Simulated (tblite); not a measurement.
**Geometry relaxation of C₃H₆S**

The run: geometry relaxation of C₃H₆S (thietane). Method and program: GFN2-xTB geometry optimisation, gas phase (tblite 0.8.0).

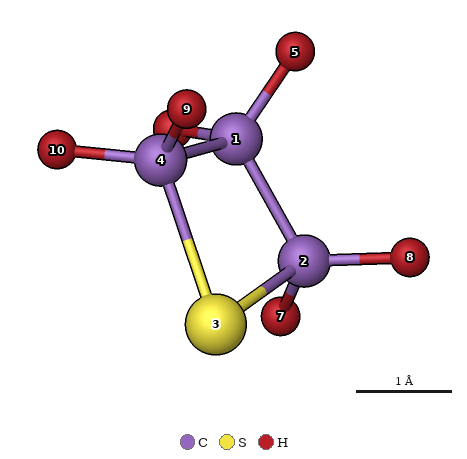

Figure 1. The starting structure (ball-and-stick view, seen at a tilt; atoms are numbered from 1 in the order of the input).

Input file
```
{"job": {"kind": "relax", "xc": "GFN2-xTB", "basis": "xTB"}, "charge": 0, "multiplicity": 1}
C     -0.048400     0.473400    -0.519500
C      1.133700    -0.137200     0.109500
S      0.198100    -1.274700     1.151300
C     -1.058100    -0.219200     0.327000
H     -0.170400     1.577600    -0.380200
H     -0.166300     0.193200    -1.602000
H      1.693400    -0.722200    -0.660400
H      1.808300     0.544400     0.705700
H     -1.572500     0.343200     1.114000
H     -1.800200    -0.769200    -0.290500
```

The first line tells a small driver script what to run in tblite; the rest is the geometry in Å.

Hardware: 1 CPU thread, shared host.

Launch command:
```bash
OMP_NUM_THREADS=1 python <driver script> task.json out
```

What the program printed
```
step      E/eV     max force
  0    -345.41757    2.719
  1    -345.58929    0.636
  2    -345.61561    0.580
  3    -345.66837    0.438
  4    -345.67750    0.324
  5    -345.68844    0.249
  6    -345.69223    0.171
  7    -345.69586    0.168
  8    -345.69755    0.113
  9    -345.69864    0.072
 10    -345.69921    0.066
 11    -345.69965    0.058
 12    -345.70002    0.046
 13    -345.70027    0.045
 14    -345.70038    0.039
 15    -345.70042    0.025
 16    -345.70045    0.011
 17    -345.70046    0.008
```

Trajectory as extended XYZ (Å, eV, eV/Å), 18 frames, from step=0 to step=17
```
10
Properties=species:S:1:pos:R:3:forces:R:3 step=0 energy=-345.41757
C    -0.0484    0.4734   -0.5195   -1.2270   1.9680  -1.1600
C     1.1337   -0.1372    0.1095    2.6970  -0.2890  -0.1920
S     0.1981   -1.2747    1.1513   -0.3630  -0.2540   0.1580
C    -1.0581   -0.2192    0.3270   -1.6760  -1.1840   0.3410
H    -0.1704    1.5776   -0.3802    0.4430  -0.6420  -0.5030
H    -0.1663    0.1932   -1.6020    0.1670   0.5160   0.9100
H     1.6934   -0.7222   -0.6604    0.2030   0.4740   0.8240
H     1.8083    0.5444    0.7057   -0.5670  -0.7530  -0.6770
H    -1.5725    0.3432    1.1140    0.0620   0.1150  -0.3940
H    -1.8002   -0.7692   -0.2905    0.2610   0.0480   0.6920
10
Properties=species:S:1:pos:R:3:forces:R:3 step=1 energy=-345.58929
C    -0.0659    0.5015   -0.5361   -0.1080  -0.3010   0.4300
C     1.1723   -0.1414    0.1067   -0.1270   0.2140  -0.3890
S     0.1929   -1.2784    1.1535   -0.1710   0.0250  -0.1400
C    -1.0820   -0.2361    0.3319   -0.0580  -0.1690   0.0460
H    -0.1640    1.5685   -0.3873    0.2460   0.2660  -0.3400
H    -0.1639    0.2006   -1.5890    0.0410   0.4270   0.3140
H     1.6963   -0.7154   -0.6486    0.5920   0.0450   0.2290
H     1.8002    0.5337    0.6960   -0.0170  -0.2910  -0.2380
H    -1.5716    0.3449    1.1084   -0.1280   0.1480  -0.1790
H    -1.7964   -0.7686   -0.2807   -0.2710  -0.3650   0.2660
10
Properties=species:S:1:pos:R:3:forces:R:3 step=2 energy=-345.61561
C    -0.0690    0.4996   -0.5312   -0.0590  -0.1350   0.3300
C     1.1738   -0.1386    0.1008   -0.2690   0.0470  -0.2270
S     0.1900   -1.2783    1.1517   -0.0680   0.0230  -0.1450
C    -1.0850   -0.2401    0.3330   -0.0260  -0.0600   0.0560
H    -0.1599    1.5715   -0.3930    0.2130   0.1690  -0.2750
H    -0.1631    0.2075   -1.5832    0.0040   0.3500   0.2000
H     1.7053   -0.7141   -0.6442    0.5660   0.0090   0.1270
H     1.7992    0.5285    0.6917    0.0560  -0.1640  -0.1420
H    -1.5734    0.3472    1.1053   -0.1420   0.1260  -0.1500
H    -1.8001   -0.7738   -0.2759   -0.2760  -0.3650   0.2280
10
Properties=species:S:1:pos:R:3:forces:R:3 step=3 energy=-345.66837
C    -0.0797    0.4979   -0.5129    0.0450   0.1780  -0.1470
C     1.1701   -0.1347    0.0822   -0.1660  -0.3480   0.2070
S     0.1823   -1.2779    1.1425    0.1590  -0.0530  -0.0800
C    -1.0953   -0.2513    0.3384   -0.0670   0.1760  -0.0420
H    -0.1426    1.5813   -0.4152    0.0860   0.0030   0.0130
H    -0.1615    0.2351   -1.5636   -0.1220   0.0930  -0.1550
H     1.7456   -0.7108   -0.6302    0.2710   0.0180  -0.0500
H     1.7994    0.5119    0.6774    0.1200   0.0940   0.0700
H    -1.5828    0.3567    1.0926   -0.1920   0.0630  -0.0090
H    -1.8178   -0.7988   -0.2563   -0.1330  -0.2250   0.1920
10
Properties=species:S:1:pos:R:3:forces:R:3 step=4 energy=-345.67750
C    -0.0816    0.4998   -0.5112    0.0760   0.1110  -0.1700
C     1.1678   -0.1387    0.0809   -0.0260  -0.2560   0.1970
S     0.1827   -1.2788    1.1394    0.1030  -0.0610  -0.0530
C    -1.0989   -0.2515    0.3388   -0.0450   0.1680  -0.0460
H    -0.1375    1.5838   -0.4199    0.0660   0.0040   0.0760
H    -0.1630    0.2427   -1.5614   -0.1350   0.0410  -0.2220
H     1.7584   -0.7095   -0.6275    0.1540   0.0390  -0.0410
H     1.8009    0.5093    0.6750    0.0570   0.0700   0.0670
H    -1.5877    0.3598    1.0897   -0.1780   0.0420   0.0090
H    -1.8235   -0.8075   -0.2489   -0.0710  -0.1580   0.1840
10
Properties=species:S:1:pos:R:3:forces:R:3 step=5 energy=-345.68844
C    -0.0819    0.5031   -0.5126    0.1030  -0.0510  -0.1280
C     1.1659   -0.1484    0.0830    0.1430   0.0060   0.0220
S     0.1847   -1.2814    1.1342   -0.0610  -0.0470  -0.0100
C    -1.1045   -0.2481    0.3381    0.0140   0.0720  -0.0180
H    -0.1291    1.5878   -0.4240    0.0570  -0.0130   0.1330
H    -0.1681    0.2536   -1.5641   -0.1140  -0.0070  -0.2210
H     1.7781   -0.7066   -0.6244   -0.0140   0.0570   0.0050
H     1.8034    0.5067    0.6731   -0.0480   0.0050   0.0570
H    -1.5985    0.3648    1.0861   -0.1150   0.0110   0.0030
H    -1.8322   -0.8223   -0.2345    0.0360  -0.0330   0.1580
10
Properties=species:S:1:pos:R:3:forces:R:3 step=6 energy=-345.69223
C    -0.0800    0.5035   -0.5156    0.0650  -0.0870  -0.0840
C     1.1672   -0.1520    0.0846    0.1230   0.0990  -0.0660
S     0.1846   -1.2831    1.1323   -0.1060  -0.0180  -0.0050
C    -1.1059   -0.2452    0.3373    0.0440   0.0190   0.0070
H    -0.1255    1.5888   -0.4226    0.0630  -0.0450   0.1190
H    -0.1720    0.2568   -1.5693   -0.0810  -0.0030  -0.1470
H     1.7842   -0.7047   -0.6236   -0.0350   0.0400   0.0150
H     1.8036    0.5064    0.6738   -0.0720  -0.0150   0.0560
H    -1.6041    0.3666    1.0852   -0.0640   0.0030  -0.0210
H    -1.8344   -0.8277   -0.2271    0.0630   0.0070   0.1260
10
Properties=species:S:1:pos:R:3:forces:R:3 step=7 energy=-345.69586
C    -0.0766    0.5023   -0.5208   -0.0130  -0.0730  -0.0240
C     1.1702   -0.1539    0.0850    0.0260   0.1200  -0.1150
S     0.1827   -1.2850    1.1304   -0.0860   0.0290  -0.0130
C    -1.1059   -0.2417    0.3368    0.0580  -0.0250   0.0260
H    -0.1207    1.5883   -0.4185    0.0690  -0.0850   0.0750
H    -0.1776    0.2596   -1.5778   -0.0320   0.0110  -0.0290
H     1.7892   -0.7023   -0.6230   -0.0170   0.0060   0.0080
H     1.8026    0.5064    0.6763   -0.0760  -0.0170   0.0550
H    -1.6109    0.3683    1.0839    0.0050   0.0050  -0.0510
H    -1.8351   -0.8327   -0.2174    0.0660   0.0290   0.0680
10
Properties=species:S:1:pos:R:3:forces:R:3 step=8 energy=-345.69755
C    -0.0752    0.5007   -0.5239   -0.0520  -0.0380   0.0020
C     1.1718   -0.1530    0.0835   -0.0370   0.0640  -0.0860
S     0.1805   -1.2854    1.1292   -0.0230   0.0470  -0.0160
C    -1.1049   -0.2402    0.3370    0.0410  -0.0260   0.0220
H    -0.1172    1.5863   -0.4150    0.0610  -0.0820   0.0420
H    -0.1810    0.2610   -1.5826   -0.0110   0.0170   0.0250
H     1.7912   -0.7011   -0.6228    0.0060  -0.0100  -0.0050
H     1.8008    0.5063    0.6787   -0.0700  -0.0070   0.0470
H    -1.6141    0.3692    1.0824    0.0380   0.0160  -0.0550
H    -1.8341   -0.8346   -0.2116    0.0470   0.0200   0.0230
10
Properties=species:S:1:pos:R:3:forces:R:3 step=9 energy=-345.69864
C    -0.0753    0.4991   -0.5259   -0.0510  -0.0050   0.0100
C     1.1723   -0.1513    0.0809   -0.0550  -0.0090  -0.0310
S     0.1787   -1.2848    1.1281    0.0420   0.0380  -0.0070
C    -1.1035   -0.2398    0.3375    0.0100  -0.0120   0.0070
H    -0.1137    1.5834   -0.4119    0.0420  -0.0480   0.0210
H    -0.1834    0.2622   -1.5851   -0.0060   0.0150   0.0380
H     1.7927   -0.7005   -0.6227    0.0170  -0.0120  -0.0140
H     1.7982    0.5061    0.6811   -0.0660   0.0040   0.0280
H    -1.6154    0.3702    1.0803    0.0480   0.0310  -0.0390
H    -1.8327   -0.8354   -0.2074    0.0180   0.0000  -0.0130
10
Properties=species:S:1:pos:R:3:forces:R:3 step=10 energy=-345.69921
C    -0.0764    0.4981   -0.5266   -0.0230   0.0070   0.0080
C     1.1717   -0.1505    0.0789   -0.0360  -0.0450   0.0050
S     0.1785   -1.2837    1.1275    0.0640   0.0160   0.0080
C    -1.1027   -0.2399    0.3379   -0.0100  -0.0040  -0.0040
H    -0.1112    1.5812   -0.4100    0.0240  -0.0100   0.0140
H    -0.1847    0.2632   -1.5856   -0.0120   0.0090   0.0210
H     1.7938   -0.7003   -0.6228    0.0140  -0.0050  -0.0150
H     1.7955    0.5059    0.6827   -0.0620   0.0080   0.0100
H    -1.6151    0.3713    1.0785    0.0410   0.0390  -0.0190
H    -1.8316   -0.8359   -0.2055    0.0000  -0.0150  -0.0290
10
Properties=species:S:1:pos:R:3:forces:R:3 step=11 energy=-345.69965
C    -0.0776    0.4973   -0.5269    0.0100   0.0080   0.0030
C     1.1707   -0.1506    0.0773   -0.0050  -0.0510   0.0220
S     0.1795   -1.2827    1.1272    0.0520  -0.0090   0.0230
C    -1.1024   -0.2403    0.3382   -0.0170  -0.0030  -0.0080
H    -0.1087    1.5794   -0.4084    0.0080   0.0210   0.0110
H    -0.1859    0.2642   -1.5855   -0.0180   0.0030  -0.0010
H     1.7949   -0.7003   -0.6231    0.0070   0.0050  -0.0120
H     1.7921    0.5058    0.6840   -0.0550   0.0090  -0.0070
H    -1.6141    0.3729    1.0768    0.0280   0.0400   0.0000
H    -1.8308   -0.8365   -0.2046   -0.0110  -0.0220  -0.0320
10
Properties=species:S:1:pos:R:3:forces:R:3 step=12 energy=-345.70002
C    -0.0784    0.4967   -0.5271    0.0320   0.0040  -0.0010
C     1.1698   -0.1516    0.0763    0.0180  -0.0350   0.0200
S     0.1812   -1.2820    1.1274    0.0170  -0.0280   0.0320
C    -1.1023   -0.2406    0.3383   -0.0110  -0.0060  -0.0060
H    -0.1064    1.5783   -0.4067   -0.0040   0.0340   0.0080
H    -0.1873    0.2651   -1.5855   -0.0190   0.0000  -0.0160
H     1.7961   -0.7001   -0.6235    0.0010   0.0100  -0.0070
H     1.7882    0.5059    0.6850   -0.0390   0.0100  -0.0160
H    -1.6127    0.3751    1.0753    0.0170   0.0310   0.0110
H    -1.8304   -0.8376   -0.2044   -0.0120  -0.0200  -0.0250
10
Properties=species:S:1:pos:R:3:forces:R:3 step=13 energy=-345.70027
C    -0.0784    0.4963   -0.5273    0.0300  -0.0020  -0.0020
C     1.1694   -0.1529    0.0759    0.0220  -0.0120   0.0090
S     0.1827   -1.2821    1.1282   -0.0190  -0.0310   0.0270
C    -1.1024   -0.2410    0.3383    0.0000  -0.0070  -0.0010
H    -0.1047    1.5781   -0.4053   -0.0080   0.0250   0.0030
H    -0.1887    0.2658   -1.5859   -0.0150   0.0020  -0.0150
H     1.7970   -0.6998   -0.6240    0.0010   0.0080  -0.0020
H     1.7845    0.5062    0.6855   -0.0190   0.0120  -0.0170
H    -1.6113    0.3773    1.0743    0.0110   0.0140   0.0100
H    -1.8302   -0.8387   -0.2047   -0.0040  -0.0100  -0.0110
10
Properties=species:S:1:pos:R:3:forces:R:3 step=14 energy=-345.70038
C    -0.0779    0.4962   -0.5275    0.0130  -0.0040  -0.0010
C     1.1694   -0.1539    0.0760    0.0100   0.0000   0.0010
S     0.1831   -1.2826    1.1290   -0.0300  -0.0200   0.0140
C    -1.1024   -0.2412    0.3382    0.0070  -0.0050   0.0010
H    -0.1042    1.5783   -0.4046   -0.0060   0.0070  -0.0010
H    -0.1897    0.2661   -1.5863   -0.0080   0.0040  -0.0060
H     1.7974   -0.6996   -0.6244    0.0050   0.0040   0.0000
H     1.7826    0.5067    0.6854   -0.0040   0.0120  -0.0110
H    -1.6104    0.3785    1.0741    0.0110   0.0010   0.0030
H    -1.8302   -0.8393   -0.2051    0.0030   0.0000  -0.0010
10
Properties=species:S:1:pos:R:3:forces:R:3 step=15 energy=-345.70042
C    -0.0774    0.4961   -0.5276   -0.0010  -0.0030   0.0000
C     1.1696   -0.1543    0.0761   -0.0020   0.0010   0.0000
S     0.1828   -1.2832    1.1296   -0.0230  -0.0090   0.0020
C    -1.1023   -0.2413    0.3382    0.0070  -0.0010   0.0000
H    -0.1042    1.5786   -0.4044   -0.0030  -0.0050  -0.0030
H    -0.1901    0.2663   -1.5866   -0.0030   0.0060   0.0010
H     1.7975   -0.6994   -0.6245    0.0060   0.0000   0.0020
H     1.7819    0.5071    0.6852    0.0010   0.0100  -0.0060
H    -1.6099    0.3790    1.0741    0.0110  -0.0040  -0.0010
H    -1.8301   -0.8395   -0.2053    0.0060   0.0050   0.0040
10
Properties=species:S:1:pos:R:3:forces:R:3 step=16 energy=-345.70045
C    -0.0772    0.4961   -0.5276   -0.0060  -0.0020   0.0000
C     1.1697   -0.1544    0.0762   -0.0070  -0.0010   0.0020
S     0.1821   -1.2837    1.1299   -0.0100  -0.0010  -0.0050
C    -1.1021   -0.2414    0.3382    0.0040   0.0010  -0.0010
H    -0.1043    1.5786   -0.4043   -0.0010  -0.0090  -0.0020
H    -0.1904    0.2664   -1.5867   -0.0010   0.0050   0.0030
H     1.7977   -0.6994   -0.6245    0.0050  -0.0010   0.0050
H     1.7816    0.5075    0.6850    0.0020   0.0070  -0.0030
H    -1.6095    0.3791    1.0741    0.0090  -0.0040  -0.0020
H    -1.8300   -0.8395   -0.2053    0.0050   0.0050   0.0040
10
Properties=species:S:1:pos:R:3:forces:R:3 step=17 energy=-345.70046
C    -0.0772    0.4959   -0.5276   -0.0050  -0.0010   0.0000
C     1.1696   -0.1546    0.0763   -0.0060  -0.0020   0.0030
S     0.1816   -1.2839    1.1300    0.0010   0.0020  -0.0080
C    -1.1019   -0.2414    0.3381    0.0000   0.0020  -0.0010
H    -0.1043    1.5785   -0.4044   -0.0010  -0.0080  -0.0010
H    -0.1905    0.2666   -1.5866    0.0000   0.0030   0.0020
H     1.7979   -0.6993   -0.6244    0.0030  -0.0010   0.0060
H     1.7815    0.5079    0.6848    0.0010   0.0030  -0.0020
H    -1.6090    0.3791    1.0741    0.0060  -0.0020   0.0000
H    -1.8298   -0.8394   -0.2053    0.0010   0.0040   0.0020
```

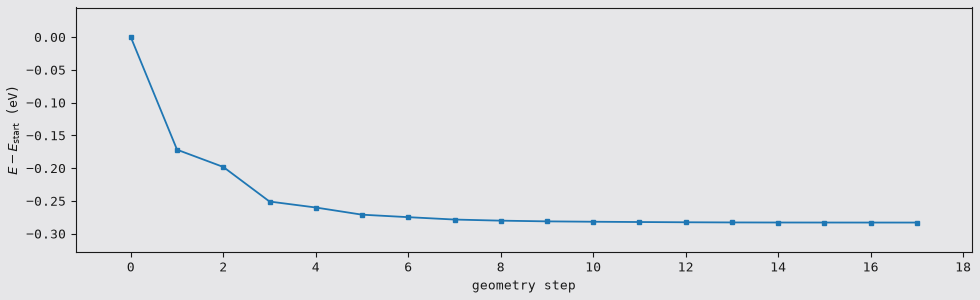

Figure 2. Progress of the relaxation, step by step (steps are counted from 0).

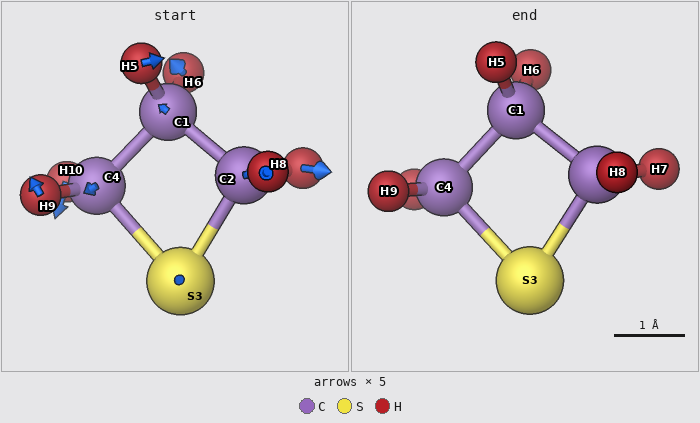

Figure 3. Before (left) and after (right) the relaxation, at one scale (ball-and-stick view, seen at a tilt). The blue arrows give the displacements, magnified 5 times. The largest moves after the best rigid fit, 0.11 Å, are those of H7 and H10. Largest moves by element: H 0.11 Å, C 0.05 Å, S 0.03 Å. Among the contacts that change: C1–C2 1.472 → 1.530 Å, C1–C4 1.489 → 1.531 Å, C2–H8 1.129 → 1.088 Å, C1–H5 1.120 → 1.090 Å. Among the angles that change: C1–C2–H7 109.0° → 115.4°, C4–C1–H5 108.3° → 113.4°, C1–C4–H9 119.2° → 114.8°. After 17 geometry steps the energy has fallen by 0.283 eV. Largest force component: 2.7 eV/Å at the start, 0.008 eV/Å at the end. (Atoms are counted from 1 in the order of the input.)

Key numbers

| quantity | value |
| --- | --- |
| outcome | converged |
| total energy | −345.7005 eV |
| peak memory | 0.19 GiB |

Timing: the GFN2-xTB geometry optimisation behind this (10 atoms in its input) needed 0.1 s of wall time on one thread of Arm Neoverse N1. The machine was shared, so the time is rough.
